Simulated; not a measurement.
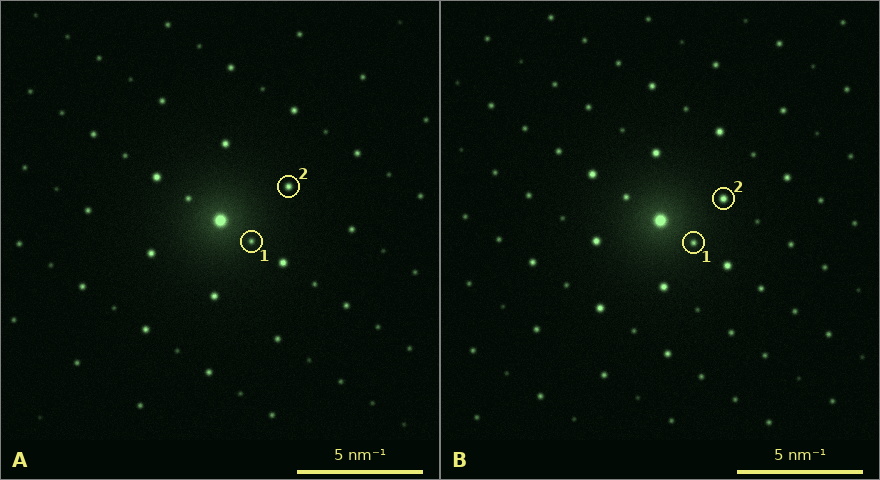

Kinematic electron diffraction patterns (300 kV, B = 0.5 Å², same scale) along [110] of the run's own cell, for the start and the end of one relaxation of Rb2Si with the program, DFT PBE, scalar-relativistic, plane waves, PAW. k mesh 6×6×8. The start is a generated model structure, and the relaxation ends in the nearest stationary point of its symmetry, not necessarily the ground state. Spot 1 is -1 1 0 and spot 2 is -1 1 1 in both.

Start structure:

```
Rb Si
1.0
     8.65269    0.00000    0.00000
     0.00000    8.65269    0.00000
     0.00000    0.00000    4.68439
Rb Si
4 2
Cartesian
  2.4712 2.4712 0.0000
  1.8551 6.7976 2.3422
  6.1814 6.1814 0.0000
  6.7976 1.8551 2.3422
  0.0000 0.0000 0.0000
  4.3263 4.3263 2.3422
```

Which pattern belongs to the start structure, and which to the relaxed one?

Answer. B is the start: its cell gives d(1) = 6.118 Å, d(2) = 3.719 Å and an angle of 52.6°. A is the relaxed structure, with d(1) = 6.534 Å (+6.8 %), d(2) = 3.266 Å (-12.2 %) and 60.0°.

Name reflections whose intensity changes strongly on relaxation.

Answer. 2 -2 -1 fades out of sight; 3 -3 -2 goes from 8.4 to 1.8 % of the strongest spot; 3 -3 0 goes from 17 to 5.5 % of the strongest spot; 0 0 2 goes from 86 to 40 % of the strongest spot.

Summarise the relaxation behind the change.

Answer. The volume changed by -8.2 % to 53.66 Å³ an atom; with the mean shift removed, the atoms moved by up to 0.20 Å relative to the cell; the space group stayed P4_2/mnm (No. 136); the free energy fell by 18 meV an atom. Relaxed cell: a = 9.240 Å, b = 9.240 Å, c = 3.771 Å, α = 90.00°, β = 90.00°, γ = 90.00°.

The PBE cell relaxation behind this (6 atoms in its input) needed 3.8 min (wall time) on one thread of Intel Xeon Platinum 8488C (Sapphire Rapids), with a peak memory of 0.76 GiB. The command was `dft run input.yaml --threads 1 --pin off --max-ram 2560MiB --backend cpu --events-out ev --progress --plain --runs-dir out`. The host was shared, so the time is rough. The program was a development build.
